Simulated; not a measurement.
## Screening in MgO (4H polytype) (P6_3mc)

Aim: the electronic dielectric constant of MgO (4H polytype) (P6_3mc) by perturbation theory, a sum over states and the RPA step of G0W0.

Method: linear response on LDA, plane waves, PAW.

The structure was built from a prototype and need not be the compound's stable phase.

### Step 1. The structure

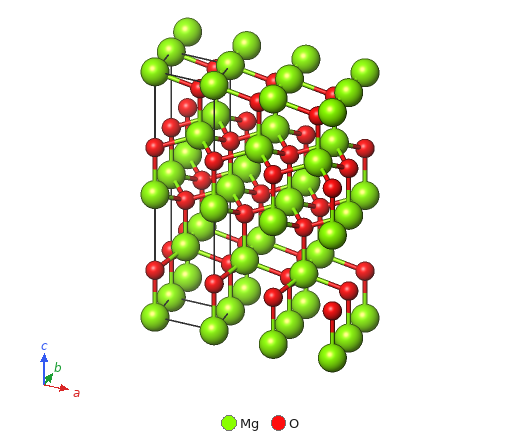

The starting structure, seen slightly off an axis (magnesium green, oxygen red). 3×2×1 cells are drawn. Bonds to atoms that aren't drawn are left out. Some periodic images of atoms are drawn too.

The structure was relaxed with LDA. This is not the form that MgO usually takes at ambient conditions. The runs that relaxed it are not among those shown.

### Step 2. Response to a homogeneous field

ε∞ sets how strongly the crystal screens. Perturbation theory gives it with local fields and without a sum over empty bands.

This step: dielectric response by perturbation theory, LDA, plane waves, PAW; PAW set soft_1.

input.yaml

```yaml
crystal:
  lattice:
    - [3.2156474705, 0.0, 0.0]
    - [-1.6078237353, 2.7848323991, 0.0]
    - [0.0, 0.0, 10.2832698745]
  atoms:
    - { symbol: Mg, position: [0.0, 0.0, -0.0022218417] }
    - { symbol: Mg, position: [0.3333333333, 0.6666666667, 0.2491126581] }
    - { symbol: Mg, position: [0.0, 0.0, 0.4977781583] }
    - { symbol: Mg, position: [0.6666666667, 0.3333333333, 0.7491126581] }
    - { symbol: O, position: [0.0, 0.0, 0.1892272191] }
    - { symbol: O, position: [0.3333333333, 0.6666666667, 0.4388819645] }
    - { symbol: O, position: [0.0, 0.0, 0.6892272191] }
    - { symbol: O, position: [0.6666666667, 0.3333333333, 0.9388819645] }
kpoints:
  mp_grid: { grid: [9, 9, 2] }
hamiltonian:
  xc: lda
  pseudopotentials: { kind: paw, paw: { folder: soft_1 }, xc_functional: pbe }
scf:
  occupations: { method: fixed }
dielectric: {}
```

Run with:

```console
> dft run input.yaml --threads 4 --pin off --max-ram 17510MiB --backend cpu --events-out ev --progress --plain --runs-dir out
```

Numbers of over 12 decimals in the logs are rounded to 6 here.

Log:

```text
Engine: dft, aarch64-unknown-linux-gnu
Pseudopotentials: kind: paw
Pseudopotential: Mg, paw, valence charge 10, recommended cutoff 420 eV (normal), soft_1/Mg.paw
Pseudopotential: O, paw, valence charge 6, recommended cutoff 420 eV (normal), soft_1/O.paw
Functional definition: SPW92
  exchange = slater_x
  correlation = pw_c
Crystal: 8 atoms, lattice volume = 92.087 Å³
Basis set: ecut = 420 eV, 1823 PW (Γ), exchange–correlation on 48×48×144 points (8 copies of the dense FFT grid, shifted against one another)
Bands: 40, of which v1, the nominal top of the filled ones, is band 32 counted from 1 (31 counted from 0)
Symmetry: 12 space group operations
k-points: 50 of 162 (irreducible under 2 space group operations, time reversal used)
Non-local potential: Mg, projectors of the file, l = 0: 3, l = 1: 2, l = 2: 1
Non-local potential: O, projectors of the file, l = 0: 2, l = 1: 2, l = 2: 1
PAW form: soft (Blöchl's): semilocal exchange-correlation on the pseudo side does not see the compensation charge
PAW frozen core: Mg, regenerated for the run's functional, and the local potential with it (the file was generated under x = pbe(κ = 0.804, μ = 0.219515), c = pbe(β = 0.066725))
PAW frozen core: O, regenerated for the run's functional, and the local potential with it (the file was generated under x = pbe(κ = 0.804, μ = 0.219515), c = pbe(β = 0.066725))
PAW one-centre angular grid: Mg, 110 points (default); XC on 64 Gauss nodes
PAW one-centre angular grid: O, 110 points (default); XC on 64 Gauss nodes
Initial density: superposition of atomic densities (chi_scale 0.1, normalization cell, long waves kept (reshape's long-wave potential 0.00 eV rms))
Initial wavefunctions: pseudopotential atomic-orbital guess
Functional: x = slater, c = lda
SCF iter   1: F=—  HF=-9839.929899 eV  |F-HF|=—  |Δ(HF+E_count)|=         —  Δρ=6.64e-2  dr2=3.40e0  ethr=3.10e-3  ⟨swp⟩=4.5  Hψ=7481  notcnv=0  defer=282
preconditioner: auto → Resta (q_TF=auto, 2.568 Å⁻¹)  ε∞=3.3  [insulator: Δε(μ)=4.017 eV  Ē_g=14.446 eV  n_scr=38 (ndim 8)  ℏωp=21.9 eV  f_vac=0.000  ε∞_Penn≈3.3]
SCF iter   2: F=—  HF=-9839.188550 eV  |F-HF|=—  |Δ(HF+E_count)|=   7.41e-1  Δρ=3.56e-2  dr2=1.04e0  ethr=3.10e-3  ⟨swp⟩=2.5  Hψ=3578  notcnv=0  defer=249
SCF iter   3: F=—  HF=-9838.991695 eV  |F-HF|=—  |Δ(HF+E_count)|=   1.97e-1  Δρ=9.15e-3  dr2=9.05e-2  ethr=1.63e-3  ⟨swp⟩=3.0  Hψ=3350  notcnv=0  defer=279
SCF iter   4: F=—  HF=-9838.976795 eV  |F-HF|=—  |Δ(HF+E_count)|=   1.49e-2  Δρ=4.75e-3  dr2=1.47e-2  ethr=1.41e-4  ⟨swp⟩=2.0  Hψ=2684  notcnv=0  defer=299
SCF iter   5: F=—  HF=-9838.974057 eV  |F-HF|=—  |Δ(HF+E_count)|=   2.74e-3  Δρ=9.89e-4  dr2=5.60e-4  ethr=2.29e-5  ⟨swp⟩=2.0  Hψ=2634  notcnv=0  defer=300
SCF iter   6: F=—  HF=-9838.974472 eV  |F-HF|=—  |Δ(HF+E_count)|=   4.15e-4  Δρ=4.07e-4  dr2=1.13e-4  ethr=8.75e-7  ⟨swp⟩=2.0  Hψ=2576  notcnv=0  defer=300
SCF iter   7: F=—  HF=-9838.974446 eV  |F-HF|=—  |Δ(HF+E_count)|=   2.55e-5  Δρ=7.22e-5  dr2=2.63e-6  ethr=1.76e-7  ⟨swp⟩=2.0  Hψ=2562  notcnv=0  defer=191
SCF iter   8: F=—  HF=-9838.974451 eV  |F-HF|=—  |Δ(HF+E_count)|=   4.24e-6  Δρ=1.15e-5  dr2=1.27e-7  ethr=4.11e-9  ⟨swp⟩=2.1  Hψ=2463  notcnv=0  defer=189
SCF iter   9: F=—  HF=-9838.974451 eV  |F-HF|=—  |Δ(HF+E_count)|=   4.57e-8  Δρ=2.55e-6  dr2=5.17e-9  ethr=1.99e-10  ⟨swp⟩=2.0  Hψ=2527  notcnv=0  defer=189
SCF iter  10: F=—  HF=-9838.974451 eV  |F-HF|=—  |Δ(HF+E_count)|=  7.62e-10  Δρ=4.85e-7  dr2=1.31e-10  ethr=8.07e-12  ⟨swp⟩=2.8  Hψ=3368  notcnv=0  defer=189
SCF iter  11: F=-9838.974451 eV  HF=-9838.974451 eV  |F-HF|=0.00e0  |Δ(HF+E_count)|=  7.28e-11  Δρ=1.46e-7  dr2=1.35e-11  ethr=1.00e-12  ⟨swp⟩=8.5  Hψ=7151  notcnv=0
SCF 1 converged in 11 iterations: F = -9838.974451 eV  dr2 = 1.35e-11
  greatest PAW one-centre occupation: 1.000 electrons in one spin orbital (limit 2), on the Mg atom at site 3 (counted from 0), in its partial waves of l = 1
NSCF: frozen V_eff on 4 k-points
DFPT response loops at Γ: preconditioner auto → Resta (q_TF=auto, 2.568 Å⁻¹)  ε∞=4.0 (no band partly filled); β = 1.00, the filter's whole step (`scf.mixing.beta` (0.50) is not read by the response loops at its default; to damp them type it under 1.00, their step now; it binds the ground state too); Broyden in place of MSR1
── the response to a field inside a basis, on 10×10×2 k-points: an SCF that follows is theirs, and a resumed run solves both again ──
Bands: 33, of which v1, the nominal top of the filled ones, is band 32 counted from 1 (31 counted from 0)
k-points: 30 of 200 (irreducible under 4 space group operations, time reversal used)
Initial density: handed on by an earlier stage of this run
Initial wavefunctions: pseudopotential atomic-orbital guess (no wavefunctions were taken with the density)
Eigensolver: Dense (30 Hₖ)
SCF iter   1: F=—  HF=-9838.917696 eV  |F-HF|=—  |Δ(HF+E_count)|=         —  Δρ=4.40e-4  dr2=4.81e-5  ethr=1.00e-1
preconditioner: auto → Resta (q_TF=auto, 2.568 Å⁻¹)  ε∞=4.7  [insulator: Δε(μ)=4.147 eV  Ē_g=11.327 eV  n_scr=38 (ndim 8)  ℏωp=21.9 eV  f_vac=0.016  ε∞_Penn≈4.7]
SCF iter   2: F=—  HF=-9838.917688 eV  |F-HF|=—  |Δ(HF+E_count)|=   7.92e-6  Δρ=1.78e-4  dr2=1.30e-5  ethr=7.51e-8
SCF iter   3: F=—  HF=-9838.917687 eV  |F-HF|=—  |Δ(HF+E_count)|=   1.21e-6  Δρ=8.40e-5  dr2=2.33e-6  ethr=2.03e-8
SCF iter   4: F=-9838.917687 eV  HF=-9838.917687 eV  |F-HF|=5.74e-9  |Δ(HF+E_count)|=   3.08e-7  Δρ=5.50e-6  dr2=1.46e-8  ethr=3.64e-9
SCF 1 converged in 4 iterations: F = -9838.917687 eV  dr2 = 1.46e-8
DFPT response loops at Γ: preconditioner auto → Resta (q_TF=auto, 2.568 Å⁻¹)  ε∞=3.8 (no band partly filled); β = 1.00, the filter's whole step (`scf.mixing.beta` (0.50) is not read by the response loops at its default; to damp them type it under 1.00, their step now; it binds the ground state too); Broyden in place of MSR1
SCF converged after 11 iterations
Free energy (F): -9838.974451 eV
Harris-Foulkes:  -9838.974451 eV  (|F-HF|=0.00e0)
Internal energy: -9838.974451 eV  (E = F + TS)
E sigma→0 (E₀):  -9838.974451 eV
Fermi energy:    4.611176 eV
--- Per-component energies (eV) ---
  E_band       = -1335.792339
  E_kinetic    = 966.320902
  E_local      = -7756.031585  (includes V_loc(G=0)·N_el)
  E_nonlocal   = 998.858312
  E_hartree    = 2655.253534
  E_xc         = -394.037777
  E_vxc        = -508.300703  (∫ρ·V_xc dr)
  E_paw        = -1723.423847  (= ΣΔE_a)
  E_vpaw       = -347.148328  (= ΣTr[D̂ρ^β])
  E_aug_tail   = 0.002105  (compensation charges beyond the density's cutoff)
  E_ewald      = -4586.905697
  E_core_change = 0.989603  (= ΣΔE_core)
  E_smearing   = -0.000000  (= −TS)
  E_closure    = -0.000000  (closes the sum)
  Σ components = -9838.974451   (vs F -9838.974451, Δ=0.00e0)
--- Band table (eV; the first three rows and the last of 50) ---
  k-point 0: bands = [... 28 lower, 4.3723, 4.4795, 4.4795, 4.6112, 8.3017, 10.6518, 10.7591, 13.3452, ... 4 higher]
  k-point 1: bands = [... 28 lower, 4.4451, 4.4451, 4.4451, 4.4451, 9.1441, 9.1441, 12.2687, 12.2687, ... 4 higher]
  k-point 2: bands = [... 28 lower, 4.3077, 4.3241, 4.4784, 4.5845, 8.9024, 10.9179, 11.0445, 13.6351, ... 4 higher]
  k-point 49: bands = [... 28 lower, 3.7754, 3.7754, 4.3313, 4.3313, 12.0668, 12.0668, 12.5856, 12.5856, ... 4 higher]
--- Dielectric response (ions clamped): 3 representative field directions + reference, inside a basis on a mesh of 200 k-points (Σ response iterations 15) ---
  ε∞ (high-frequency dielectric tensor):
        3.023959    -0.000000     0.000000
       -0.000000     3.023959     0.000000
        0.000000     0.000000     3.064224
  Born effective charges Z* (e; rows j = field, columns β = displacement):
    site 0:
         1.79221   -0.00000    0.00000
        -0.00000    1.79221    0.00000
         0.00000    0.00000    1.88594
    site 1:
         1.81526   -0.00000    0.00000
        -0.00000    1.81526    0.00000
         0.00000    0.00000    1.79496
    site 2:
         1.79221   -0.00000   -0.00000
        -0.00000    1.79221   -0.00000
        -0.00000   -0.00000    1.88594
    site 3:
         1.81526   -0.00000   -0.00000
        -0.00000    1.81526   -0.00000
        -0.00000   -0.00000    1.79496
    site 4:
        -1.79353    0.00000   -0.00000
         0.00000   -1.79353   -0.00000
        -0.00000   -0.00000   -1.85823
    site 5:
        -1.81394    0.00000   -0.00000
         0.00000   -1.81394   -0.00000
        -0.00000   -0.00000   -1.82268
    site 6:
        -1.79353    0.00000    0.00000
         0.00000   -1.79353    0.00000
         0.00000    0.00000   -1.85823
    site 7:
        -1.81394    0.00000    0.00000
         0.00000   -1.81394    0.00000
         0.00000    0.00000   -1.82268
  Z* charge neutrality: 9.433e-3 e pre-enforcement
  solved inside a basis spanned on kpoints, on 10×10×2 k-points, its susceptibility summed on 12×12×4: ε∞ is read to err by 9.3e-3, Z* by 1.3e-2 e (field_mesh: kpoints solves on kpoints); Z* is corrected for what the basis lacks
```

It took 42 s on 4 threads of Arm Neoverse V1, shared host; peak memory 0.98 GiB; 2.7 min of CPU time.

In the SCF lines HF is the Harris–Foulkes energy and dr2 the Hartree energy of the density residual, in eV; the loop may stop once dr2 is under the threshold and the program's other checks hold. Hψ counts applications of the Hamiltonian.

Numbers from this step:

* stated error of ε∞: 0.0093

One over ε∞ averages 0.33, somewhat over the quarter of exact exchange in PBE0.

High-frequency dielectric tensor:

```
3.02 0.00 0.00
0.00 3.02 0.00
0.00 0.00 3.06
```

Born effective charge (e), principal values of the symmetric part by kind of site:

```
atom  atoms with these values    low  middle   high   mean
 Mg1                        2   1.79    1.79   1.89   1.82
 Mg2                        2   1.79    1.82   1.82   1.81
  O5                        2  -1.86   -1.79  -1.79  -1.82
  O6                        2  -1.82   -1.81  -1.81  -1.82
```

In full for Mg1:

```
1.79 0.00 0.00
0.00 1.79 0.00
0.00 0.00 1.89
```

### Step 3. Independent-particle spectrum

The independent-particle spectrum shows where the oscillator strength lies, before excitons and local fields.

This step: independent-particle optics on LDA, plane waves, PAW; PAW set soft_1.

Edit input.yaml of step 2 so:

```diff
@@ -15,3 +15,3 @@
 kpoints:
-  mp_grid: { grid: [9, 9, 2] }
+  mp_grid: { grid: [12, 12, 2] }
 hamiltonian:
@@ -21,2 +21,4 @@
   occupations: { method: fixed }
-dielectric: {}
+  n_extra_bands: 63
+output:
+  optics: { e_range: [0, 25], de: 0.1, sigma: 0.2 }
```

Log:

```text
[...]
Crystal: 8 atoms, lattice volume = 92.087 Å³
Basis set: ecut = 420 eV, 1823 PW (Γ)
Bands: 95, of which v1, the nominal top of the filled ones, is band 32 counted from 1 (31 counted from 0)
[... 1 set-up line as in the run before ...]
[...]
k-points: 38 of 288
[...]
SCF iter   1: F=—  HF=-9839.929364 eV  |F-HF|=—  |Δ(HF+E_count)|=         —  Δρ=6.65e-2  dr2=3.40e0  ethr=3.10e-3  ⟨swp⟩=4.9  Hψ=12637  notcnv=0  defer=2303
[...]
SCF iter  10: F=-9838.974277 eV  HF=-9838.974277 eV  |F-HF|=1.09e-11  |Δ(HF+E_count)|=  1.91e-10  Δρ=1.14e-7  dr2=8.46e-12  ethr=1.00e-12  ⟨swp⟩=12.1  Hψ=26707  notcnv=0
SCF 1 converged in 10 iterations: F = -9838.974277 eV  dr2 = 8.46e-12
[...]
Optics k sum: 0 of 38 k-points
Optics k sum: 2 of 38 k-points
[...]
Optics k sum: 38 of 38 k-points
SCF converged after 10 iterations
Free energy (F): -9838.974277 eV
[...]
Internal energy: -9838.974277 eV  (E = F + TS)
E sigma→0 (E₀):  -9838.974277 eV
Fermi energy:    4.611147 eV
[...]
--- Band table (eV; the first three rows and the last of 38) ---
  k-point 0: bands = [... 28 lower, 4.3723, 4.4795, 4.4795, 4.6111, 8.3016, 10.6518, 10.7591, 13.3452, ... 59 higher]
  k-point 1: bands = [... 28 lower, 4.4451, 4.4451, 4.4451, 4.4451, 9.1441, 9.1441, 12.2687, 12.2687, ... 59 higher]
  k-point 2: bands = [... 28 lower, 4.3267, 4.3442, 4.4807, 4.5963, 8.6597, 10.8091, 10.9268, 13.5291, ... 59 higher]
  k-point 37: bands = [... 28 lower, 4.0129, 4.0129, 4.0661, 4.0661, 12.5469, 12.5469, 13.1680, 13.1680, ... 59 higher]
```

Wall time 93 s (4 threads); peak memory 1.4 GiB.

Numbers from this step:

* ε∞ without local fields (xx, yy, zz): 3.150, 3.150, 3.182
* electrons in the f-sum (xx, yy, zz): 30.49, 30.49, 30.36
* bands in the explicit sum (the static value is completed to all bands): 95

The sum gives ε∞ = 3.15 and 3.18 without local fields.

The ε₂ has structure finer than the step of the table below, so its rows give means over 1 eV, whole bins alone (the curve runs from 0 to 25 eV). Peaks (eV: height): xx=yy 8.0: 4.13, 11.7: 2.89, 14.8: 3.52; zz 7.5: 3.93, 10.7: 3.38, 11.9: 2.34, 14.7: 3.42.

Independent particles, no local fields, Gaussian width 0.2 eV. ε₂ against photon energy; means over each step:

```csv
photon energy (eV),xx=yy,zz
2,0,0
3,2.0e-4,0.00191
4,0.458,0.578
5,1.13,1.15
6,1.43,1.42
7,2.12,2.41
8,3.72,3.46
9,2.79,2.70
10,1.92,2.27
11,2.40,2.51
12,2.51,2.12
13,1.25,1.32
14,2.59,2.66
15,3.18,3.25
16,1.76,1.67
17,1.13,0.934
18,0.771,0.781
19,0.575,0.613
20,0.475,0.536
21,0.398,0.433
22,0.408,0.406
23,0.363,0.358
24,0.325,0.351
```

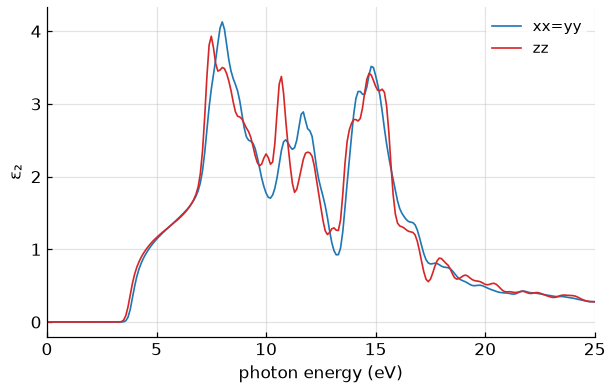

ε₂ against photon energy.

The loss function has structure finer than the step of the table below, so its rows give means over 1 eV, whole bins alone (the curve runs from 0 to 25 eV). Peaks (eV: height): xx=yy 12.9: 0.610, 19.3: 1.78; zz 12.6: 0.561, 17.4: 1.74, 18.7: 1.63.

Independent particles, no local fields, Gaussian width 0.2 eV. Table of loss function by photon energy; means over each step:

| photon energy (eV) | xx=yy | zz |
| --- | --- | --- |
| 3 | 1.4e-5 | 1.3e-4 |
| 4 | 0.0262 | 0.0333 |
| 5 | 0.0685 | 0.0708 |
| 6 | 0.0856 | 0.0842 |
| 7 | 0.0936 | 0.0938 |
| 8 | 0.171 | 0.191 |
| 9 | 0.286 | 0.269 |
| 10 | 0.313 | 0.267 |
| 11 | 0.263 | 0.346 |
| 12 | 0.365 | 0.394 |
| 13 | 0.449 | 0.374 |
| 14 | 0.227 | 0.256 |
| 15 | 0.304 | 0.297 |
| 16 | 0.525 | 0.521 |
| 17 | 0.820 | 1.00 |
| 18 | 1.29 | 1.27 |
| 19 | 1.68 | 1.51 |
| 20 | 1.60 | 1.46 |
| 21 | 1.23 | 1.34 |
| 22 | 0.990 | 1.04 |
| 23 | 0.850 | 0.862 |
| 24 | 0.700 | 0.760 |

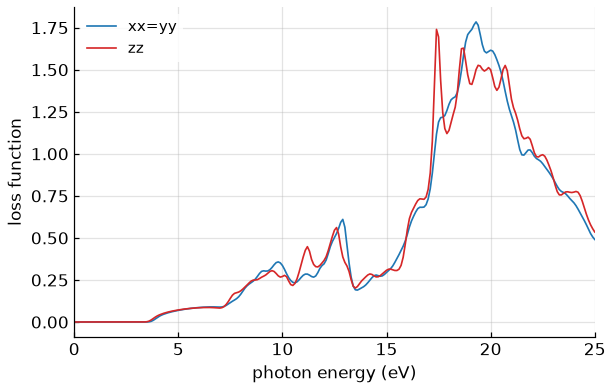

Loss function, plotted against photon energy.

### Step 4. RPA screening from the G0W0 run

Now the one-shot GW correction: screening in the RPA, then the self-energy of the levels asked for. This step takes PAW set soft_1 files.

This step: G0W0 on LDA, plane waves, PAW; PAW set soft_1.

Edit input.yaml of step 3 so:

```diff
@@ -15,3 +15,3 @@
 kpoints:
-  mp_grid: { grid: [12, 12, 2] }
+  mp_grid: { grid: [6, 6, 2] }
 hamiltonian:
@@ -21,4 +21,7 @@
   occupations: { method: fixed }
-  n_extra_bands: 63
-output:
-  optics: { e_range: [0, 25], de: 0.1, sigma: 0.2 }
+gw:
+  n_empty_bands: 274
+  ecut_chi: 120.0
+  qp_bands: [v2, c2]
+  qp_kpoints: band_edges
+  screening: { model: contour_deformation }
```

Log:

```text
[...]
Crystal: 8 atoms, lattice volume = 92.087 Å³
Basis set: ecut = 420 eV, 1823 PW (Γ)
Bands: 40, of which v1, the nominal top of the filled ones, is band 32 counted from 1 (31 counted from 0)
[... 1 set-up line as in the run before ...]
[...]
k-points: 14 of 72
[...]
1    34      9.1441    -9.1078    -3.1915   -13.4663  0.8304    10.3225    10.3111  root
[...]
12    31      3.9959   -25.3362     4.4897   -19.6133  0.7610     2.7380     2.7627  root
    12    32      4.3148   -25.8502     4.4561   -20.2209  0.7624     3.1208     3.1418  root
    12    33     12.5573    -5.7027    -4.0079   -11.0024  0.8194    13.8707    13.8491  root
    12    34     12.5573    -5.7027    -4.0079   -11.0024  0.8194    13.8707    13.8491  root
[key lines of the parts left out:]
SCF converged after 9 iterations
Free energy (F): -9838.973807 eV
Fermi energy:    4.611325 eV
```

Run time: 3.3 min. Hardware: 4 threads; peak memory 1.4 GiB.

Numbers from this step:

```yaml
bands_summed: 306
rpa_eps_infinity_on_this_mesh_eigenvalues: 2.927, 2.927, 2.962
plane_waves_in_the_screening_matrix: 265
g0w0_gap_on_the_mesh: 5.888 eV
k_of_the_valence_top: 0, 0, 0
k_of_the_conduction_bottom: 0, 0, 0
starting_gap_on_the_mesh: 3.690 eV
least_direct_g0w0_gap_on_the_computed_points: 5.888 eV
```

The gap on the mesh goes from 3.69 eV to 5.89 eV, a correction of +2.20 eV. Between the two edge states, bare exchange in place of the xc potential would open the gap by 9.87 eV, and correlation takes back 7.68 eV.

Mean over the mesh in bins of 0.25 1/Å. Table of static inverse dielectric function, diagonal by length of q+G:

| length of q+G (Å⁻¹) | static inverse dielectric function, diagonal |
| --- | --- |
| 0.31 | 0.356 |
| 0.46 | 0.377 |
| 0.74 | 0.422 |
| 1.01 | 0.472 |
| 1.26 | 0.526 |
| 1.50 | 0.577 |
| 1.74 | 0.626 |
| 2.01 | 0.680 |
| 2.28 | 0.729 |
| 2.51 | 0.767 |
| 2.74 | 0.800 |
| 3.00 | 0.830 |
| 3.25 | 0.854 |
| 3.50 | 0.873 |
| 3.75 | 0.890 |
| 4.00 | 0.905 |
| 4.26 | 0.919 |
| 4.51 | 0.931 |
| 4.75 | 0.941 |
| 5.00 | 0.951 |
| 5.25 | 0.959 |
| 5.49 | 0.966 |

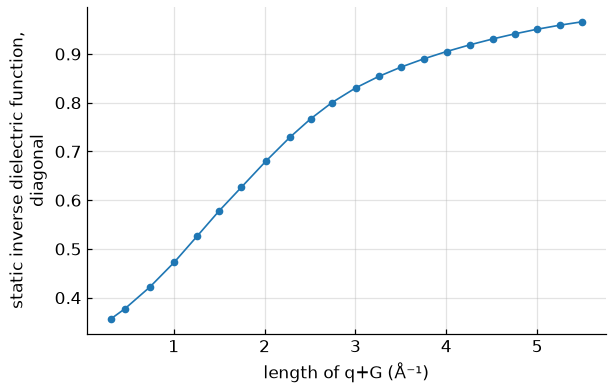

Static inverse dielectric function, diagonal, plotted against length of q+G.

### Step 5. The values together

Times are wall times on 4 threads of Arm Neoverse V1, shared host, good to a factor of about two.

```
                                          method                            mesh  ε∞, low  middle  high  mean     time
perturbation theory (local fields and xc kernel)  9×9×2 (response on 200 points)     3.02    3.02  3.06  3.04     42 s
               sum over states (no local fields)                         12×12×2     3.15    3.15  3.18  3.16     93 s
           RPA with local fields, on the GW mesh                           6×6×2     2.93    2.93  2.96  2.94  3.3 min
```

### Step 6. Summary of results

| Item | Value |
| --- | --- |
| perturbation theory (local fields and xc kernel) | 3.02, 3.02, 3.06 |
| sum over states (no local fields) | 3.15, 3.15, 3.18 |
| RPA with local fields, on the GW mesh | 2.93, 2.93, 2.96 |

In words: Mean Born effective charge: Mg1 1.82, Mg2 1.81, O5 -1.82, O6 -1.82 e. Distinct peaks of the ε₂ (xx=yy) stand at 8.0, 11.7 and 14.8 eV; the one at 8 eV is strongest. The most distinct maxima of the loss function (xx=yy) lie at 12.9 and 19.3 eV, the highest at 19.3 eV. The sum without local fields gives 3.16 in the mean against 3.04 by perturbation theory; local fields lower ε∞ and the xc kernel gives part of it back, though the sum also carries the error of its own mesh. The RPA values on the 6×6×2 mesh average 0.97 times those of perturbation theory (means 2.94 and 3.04). Without the xc kernel RPA should lie a little lower, as the mean does. LDA usually puts the gap too low, which tends to raise ε∞. Ions are clamped, so the lattice part of the static constant is not in these numbers.

[Paths, hosts, dates, memory and timing lines, banners, echoed tables and standing remarks are left out of the program output.]

[Logs are printed without paths, hosts, clocks, repeated set-up lines and the standing remarks that a program may print on its own settings, such as how far it seeks lower states.]

[Runs of the session that timed out or met a known fault of the program may be left out.]

[Cells called generated may have been cut or substituted from an entry of the Crystallography Open Database or the Materials Project.]

[Hosts, paths, dates, database ids (printed as entryN), source tags and the programs' standing remarks are cut or masked in the printed files.]
